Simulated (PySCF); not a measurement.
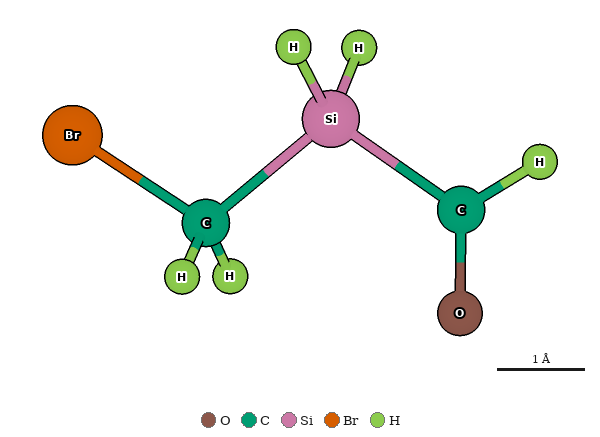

The starting structure (ball-and-stick view, seen at a tilt). Bond lengths as drawn: Br–C 1.92 Å, C–H 1.07 to 1.11 Å, C–O 1.20 Å, C–Si 1.91 to 1.94 Å and H–Si 1.46 to 1.47 Å.

# C2H5BrOSi: geometry relaxation

- system: C2H5BrOSi
- method: PBE0-D3(BJ)/def2-SVP geometry optimisation, gas phase (PySCF 2.14.0)

It belongs to a series of runs on one base structure; here: H on C replaced by Br.

## Input
```
{"job": {"xc": "PBE0", "basis": "def2-SVP", "d3": "d3bj", "grid": 1, "shake": 0.01, "kind": "geom"}, "charge": 0, "multiplicity": 1}
O     -1.861430     0.215040    -1.409890
C     -1.776420     0.345530    -0.222950
Si    -0.140260     0.106720     0.723280
C      1.242420    -0.315280    -0.565090
Br     2.915880    -0.584950     0.343630
H     -2.667070     0.610390     0.385790
H      0.226770     1.359080     1.410080
H     -0.265540    -0.992140     1.670360
H      1.006840    -1.237820    -1.077310
H      1.369250     0.472490    -1.278960
```

The first line tells a small driver script what to run in PySCF; the rest is the geometry in Å.

Machine: 1 CPU thread, shared host.

Command:
```bash
OMP_NUM_THREADS=1 python <driver script> task.json out
```

## Output
```
step   0  E = -3016.95513824  max force = 0.026668
step   1  E = -3016.95797064  max force = 0.005967
step   2  E = -3016.95832943  max force = 0.003861
step   3  E = -3016.95834358  max force = 0.004142
step   4  E = -3016.95844760  max force = 0.000686
step   5  E = -3016.95845012  max force = 0.000251
optimisation converged
```

## Trajectory as extended XYZ (Å, eV, eV/Å), 6 frames, from step=0 to step=5
```
10
Properties=species:S:1:pos:R:3:forces:R:3 step=0 energy=-82095.53087
O    -1.8614    0.2150   -1.4099   -0.0640  -0.0861  -0.9015
C    -1.7764    0.3455   -0.2230    0.1430   0.0076   0.5883
Si   -0.1403    0.1067    0.7233    1.2310   0.0225  -1.0527
C     1.2424   -0.3153   -0.5651   -0.8993  -0.1234   1.3713
Br    2.9159   -0.5849    0.3436    0.2970  -0.0038   0.1686
H    -2.6671    0.6104    0.3858   -0.5465   0.1480   0.1647
H     0.2268    1.3591    1.4101   -0.0125   0.2834   0.2372
H    -0.2655   -0.9921    1.6704   -0.1262  -0.4937   0.5069
H     1.0068   -1.2378   -1.0773   -0.1437  -0.4673  -0.3840
H     1.3693    0.4725   -1.2790    0.1211   0.7128  -0.6989
10
Properties=species:S:1:pos:R:3:forces:R:3 step=1 energy=-82095.60794
O    -1.7519    0.1982   -1.2553   -0.0531   0.0085   0.0628
C    -1.6398    0.3351   -0.0595   -0.0408   0.0433  -0.0250
Si    0.0932    0.0451    0.7506   -0.2503  -0.1557  -0.0059
C     1.1602   -0.4748   -0.7077    0.3068   0.0964  -0.1659
Br    2.9708   -0.8331   -0.0700   -0.0419  -0.0043  -0.0476
H    -2.5389    0.6249    0.5571    0.0548  -0.0160  -0.0215
H     0.5556    1.2937    1.4243    0.0726   0.0020  -0.0765
H    -0.0130   -1.0452    1.7689    0.0283   0.0295  -0.0372
H     0.8003   -1.3909   -1.2066   -0.0186   0.1644   0.1467
H     1.2368    0.3216   -1.4706   -0.0577  -0.1681   0.1702
10
Properties=species:S:1:pos:R:3:forces:R:3 step=2 energy=-82095.61771
O    -1.8139    0.2072   -1.2523    0.1332  -0.0241   0.0427
C    -1.6519    0.3374   -0.0620   -0.1687   0.0258  -0.0327
Si    0.0856    0.0345    0.7380   -0.1057  -0.0426  -0.0867
C     1.1801   -0.4729   -0.7042    0.1985   0.0243   0.0493
Br    2.9855   -0.8308   -0.0607   -0.0576   0.0041  -0.0411
H    -2.5314    0.6325    0.5765    0.0395   0.0114   0.0806
H     0.5648    1.2842    1.3964    0.0136   0.0169  -0.0213
H    -0.0156   -1.0515    1.7575   -0.0035   0.0015  -0.0121
H     0.8172   -1.3850   -1.1958   -0.0262  -0.0094   0.0077
H     1.2527    0.3191   -1.4624   -0.0232  -0.0079   0.0138
10
Properties=species:S:1:pos:R:3:forces:R:3 step=3 energy=-82095.61809
O    -1.8080    0.2016   -1.2415   -0.1386   0.0352  -0.0256
C    -1.6693    0.3411   -0.0502    0.2130  -0.0751  -0.0086
Si    0.0751    0.0261    0.7269    0.0042   0.0770   0.0476
C     1.1922   -0.4707   -0.7039    0.0070  -0.0437   0.1424
Br    2.9931   -0.8280   -0.0647   -0.0395   0.0103  -0.0049
H    -2.5403    0.6444    0.5953   -0.0314   0.0114  -0.0332
H     0.5685    1.2780    1.3711   -0.0070   0.0173   0.0323
H    -0.0206   -1.0570    1.7471    0.0065  -0.0277   0.0216
H     0.8250   -1.3805   -1.1903   -0.0158  -0.0953  -0.0812
H     1.2574    0.3195   -1.4585    0.0017   0.0905  -0.0905
10
Properties=species:S:1:pos:R:3:forces:R:3 step=4 energy=-82095.62092
O    -1.8212    0.2062   -1.2443   -0.0008  -0.0023   0.0105
C    -1.6626    0.3381   -0.0544    0.0093   0.0004  -0.0133
Si    0.0787    0.0289    0.7296   -0.0006   0.0083  -0.0158
C     1.1903   -0.4727   -0.7043    0.0171  -0.0178   0.0353
Br    2.9904   -0.8276   -0.0641   -0.0008   0.0015  -0.0025
H    -2.5313    0.6412    0.5952   -0.0019   0.0027   0.0101
H     0.5649    1.2819    1.3793   -0.0070   0.0010   0.0027
H    -0.0184   -1.0559    1.7500    0.0006  -0.0032   0.0021
H     0.8260   -1.3852   -1.1946   -0.0061  -0.0029  -0.0137
H     1.2565    0.3196   -1.4612   -0.0099   0.0123  -0.0155
10
Properties=species:S:1:pos:R:3:forces:R:3 step=5 energy=-82095.62099
O    -1.8249    0.2057   -1.2422    0.0016  -0.0020   0.0039
C    -1.6625    0.3381   -0.0530   -0.0021  -0.0012  -0.0035
Si    0.0793    0.0286    0.7287    0.0033   0.0017  -0.0085
C     1.1910   -0.4733   -0.7049    0.0087  -0.0072   0.0129
Br    2.9917   -0.8268   -0.0663   -0.0027   0.0017  -0.0039
H    -2.5292    0.6420    0.5994    0.0010   0.0028   0.0053
H     0.5638    1.2821    1.3786   -0.0033   0.0004   0.0016
H    -0.0173   -1.0562    1.7494   -0.0003  -0.0001   0.0004
H     0.8264   -1.3855   -1.1963   -0.0017   0.0023  -0.0041
H     1.2549    0.3197   -1.4622   -0.0045   0.0016  -0.0041
```

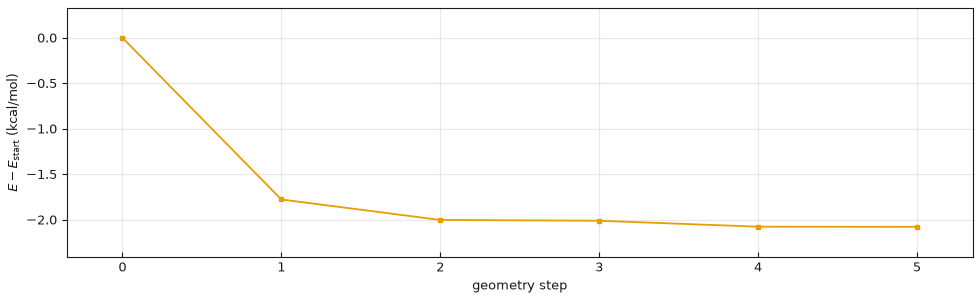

Progress of the relaxation, step by step (steps are counted from 0).

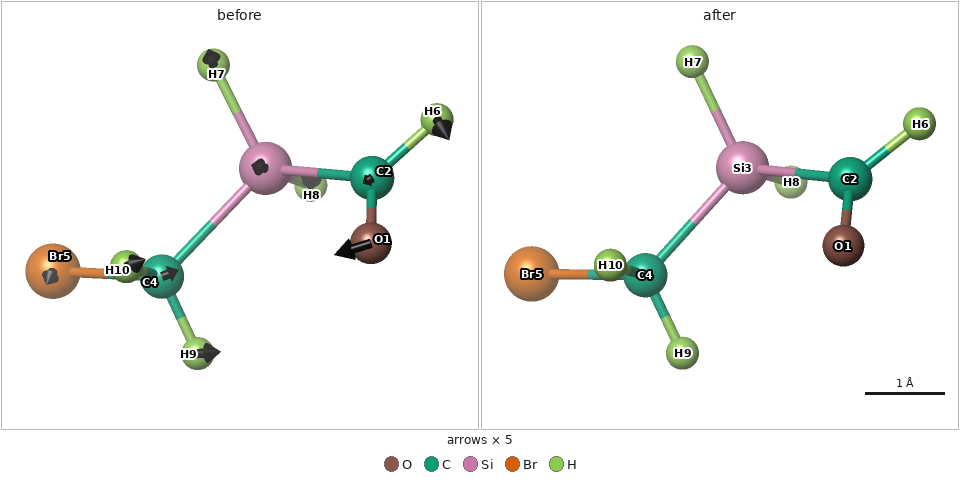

Before (left) and after (right) the relaxation, at one scale (ball-and-stick view, seen at a tilt). The black arrows give the displacements, magnified 5 times. O1 moves most after the best rigid fit: 0.100 Å. By element the largest moves are O 0.100 Å, H 0.079 Å, Br 0.050 Å, Si 0.049 Å, C 0.047 Å. Among the contacts that change: Si3–C4 1.936 → 1.882 Å, Si3–H8 1.456 → 1.493 Å, C2–Si3 1.905 → 1.934 Å, C4–H10 1.071 → 1.098 Å. Among the angles that change: Si3–C2–H6 116.5° → 120.1°, C4–Si3–H7 108.5° → 111.3°, C2–Si3–C4 108.1° → 105.5°. Over 5 geometry steps the energy falls by 2.08 kcal/mol. The largest force component goes from 1.4 to 0.013 eV/Å. (Atoms are counted from 1 in the order of the input.)

## Summary

```json
{"quantity": "outcome", "value": "converged"}
{"quantity": "total energy", "value": "−3016.958450 hartree"}
{"quantity": "dipole moment", "value": "1.47 D"}
{"quantity": "point group", "value": "Cs"}
{"quantity": "wall time", "value": "37 s"}
{"quantity": "peak memory", "value": "0.49 GiB"}
```

Hardware used: one thread of Arm Neoverse V1. The machine was shared with other jobs.
